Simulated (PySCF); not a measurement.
**SiAsH6F: core-level calculation**

SiAsH6F, computed with delta-SCF UKS SCAN, pcX-2 on the ionised atom, pcseg-1 elsewhere, spin-free X2C (PySCF 2.14.0).

Figures and captions count atoms from 1; the log counts them from 0 in places.

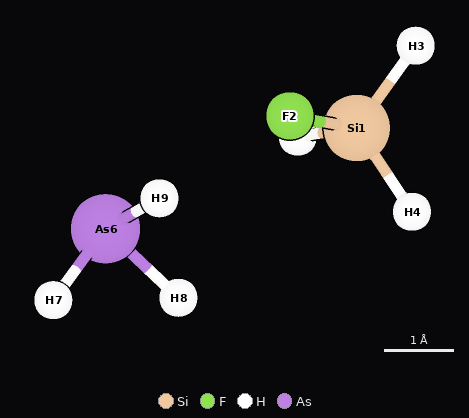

The input geometry (ball-and-stick view, seen at a tilt; atoms are numbered from 1 in the order of the input).

## Input
```
{"job": {"kind": "xps", "holes": 3}, "charge": 0, "multiplicity": 1, "parts": [{"atoms": "0-4", "charge": 0, "multiplicity": 1}, {"atoms": "5-8", "charge": 0, "multiplicity": 1}]}
Si    -0.127987     0.257896    -0.174180
F      0.470924     0.124425     1.350116
H     -1.092143     1.390290    -0.182737
H      1.019950     0.520643    -1.082176
H     -0.801130    -1.024952    -0.508777
As     2.170538    -2.313048     2.759719
H      3.449850    -2.980757     3.258771
H      2.790444    -2.029846     1.396157
H      2.596483    -0.955385     3.300174
```

The first line tells a small driver script what to run in PySCF; the rest is the geometry in Å.

Hardware: 1 CPU thread, shared host.

Launched with:
```bash
OMP_NUM_THREADS=1 python <driver script> task.json out
```

## The program's output
```
ground state, core basis on atom 0 (Si), 131 functions
  cycle   1  E = -2649.03453244  |g| = 4.94e-01
  cycle   2  E = -2648.91806365  |g| = 9.86e-01
  cycle   3  E = -2649.07581514  |g| = 4.40e-02
  cycle   4  E = -2649.07617154  |g| = 2.37e-02
  cycle   5  E = -2649.07633380  |g| = 3.31e-03
  cycle   6  E = -2649.07633568  |g| = 1.28e-03
  cycle   7  E = -2649.07633606  |g| = 1.76e-04
  E(ground) = -2648.96192371 Eh
hole in Si 2p of atom 0
  cycle   1  E = -2644.76433926  |g| = 1.22e+00
  cycle   2  E = -2643.51094081  |g| = 1.37e+00
  cycle   3  E = -2644.89849364  |g| = 4.84e-01
  cycle   4  E = -2645.05443583  |g| = 1.22e-01
  cycle   5  E = -2645.06300912  |g| = 6.60e-02
  cycle   6  E = -2645.06633268  |g| = 1.18e-02
  cycle   7  E = -2645.06646581  |g| = 2.18e-03
  cycle   8  E = -2645.06646880  |g| = 1.34e-03
  cycle   9  E = -2645.06646726  |g| = 6.33e-04
  cycle  10  E = -2645.06646904  |g| = 1.06e-04
  E(ion) = -2644.96443007 Eh   <S^2> = 0.7519   hole on atom = 1.003   binding energy = 108.777 eV
  2p3/2 = 108.509 eV   2p1/2 = 109.136 eV
ground state, core basis on atom 1 (F), 120 functions
  cycle   1  E = -2649.02132849  |g| = 1.22e-01
  cycle   2  E = -2649.02093056  |g| = 7.42e-02
  cycle   3  E = -2649.02109648  |g| = 6.79e-02
  cycle   4  E = -2649.02168481  |g| = 5.10e-03
  cycle   5  E = -2649.02169113  |g| = 2.00e-04
  E(ground) = -2648.95183752 Eh
hole in F 1s of atom 1
  cycle   1  E = -2622.67954588  |g| = 2.58e+00
  cycle   2  E = -2622.63941473  |g| = 2.11e+00
  cycle   3  E = -2623.54783930  |g| = 2.70e-01
  cycle   4  E = -2623.56605554  |g| = 6.69e-02
  cycle   5  E = -2623.56890143  |g| = 2.56e-02
  cycle   6  E = -2623.56943763  |g| = 4.92e-03
  cycle   7  E = -2623.56945049  |g| = 1.29e-03
  cycle   8  E = -2623.56945385  |g| = 4.31e-04
  E(ion) = -2623.50653469 Eh   <S^2> = 0.7566   hole on atom = 1.000   binding energy = 692.402 eV

== part 1 alone, relaxed ==
ground state, core basis on atom 0 (Si), 89 functions
  cycle   1  E = -391.83654082  |g| = 4.97e-01
  cycle   2  E = -391.71733295  |g| = 9.96e-01
  cycle   3  E = -391.87622645  |g| = 2.98e-02
  cycle   4  E = -391.87640643  |g| = 1.25e-02
  cycle   5  E = -391.87643399  |g| = 1.88e-03
  cycle   6  E = -391.87643407  |g| = 3.26e-04
  E(ground) = -391.86016163 Eh
hole in Si 2p of atom 0
  cycle   1  E = -387.56748650  |g| = 1.22e+00
  cycle   2  E = -387.58289307  |g| = 9.88e-01
  cycle   3  E = -387.81342562  |g| = 3.93e-01
  cycle   4  E = -387.86309623  |g| = 1.05e-01
  cycle   5  E = -387.86646817  |g| = 1.89e-02
  cycle   6  E = -387.86665097  |g| = 4.10e-03
  cycle   7  E = -387.86665866  |g| = 8.88e-04
  cycle   8  E = -387.86665919  |g| = 1.22e-04
  E(ion) = -387.86270531 Eh   <S^2> = 0.7514   hole on atom = 1.003   binding energy = 108.776 eV
  2p3/2 = 108.512 eV   2p1/2 = 109.139 eV
ground state, core basis on atom 1 (F), 78 functions
  cycle   1  E = -391.82282118  |g| = 1.20e-01
  cycle   2  E = -391.82257519  |g| = 6.37e-02
  cycle   3  E = -391.82258666  |g| = 6.54e-02
  cycle   4  E = -391.82312853  |g| = 5.10e-03
  cycle   5  E = -391.82313651  |g| = 9.33e-05
  E(ground) = -391.85035880 Eh
hole in F 1s of atom 1
  cycle   1  E = -365.48610820  |g| = 2.58e+00
  cycle   2  E = -365.52468635  |g| = 2.07e+00
  cycle   3  E = -366.35900821  |g| = 2.35e-01
  cycle   4  E = -366.37033120  |g| = 2.41e-02
  cycle   5  E = -366.37054244  |g| = 9.86e-03
  cycle   6  E = -366.37059153  |g| = 1.96e-03
  cycle   7  E = -366.37059355  |g| = 5.71e-04
  cycle   8  E = -366.37059338  |g| = 7.56e-05
  E(ion) = -366.40365007 Eh   <S^2> = 0.7566   hole on atom = 1.000   binding energy = 692.440 eV
```

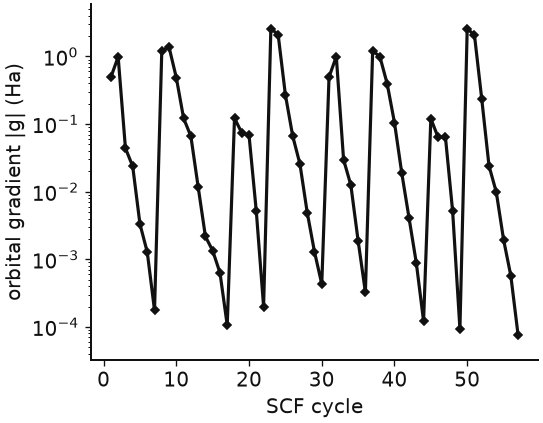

Convergence of the self-consistent field: orbital gradient |g| against the SCF cycle. All cycles printed in the log are drawn one after another.

## Summary

- outcome: converged
- wall time: 9.4 s
- peak memory: 0.41 GiB

Hardware: one thread of Arm Neoverse V2. The machine was shared with other jobs.
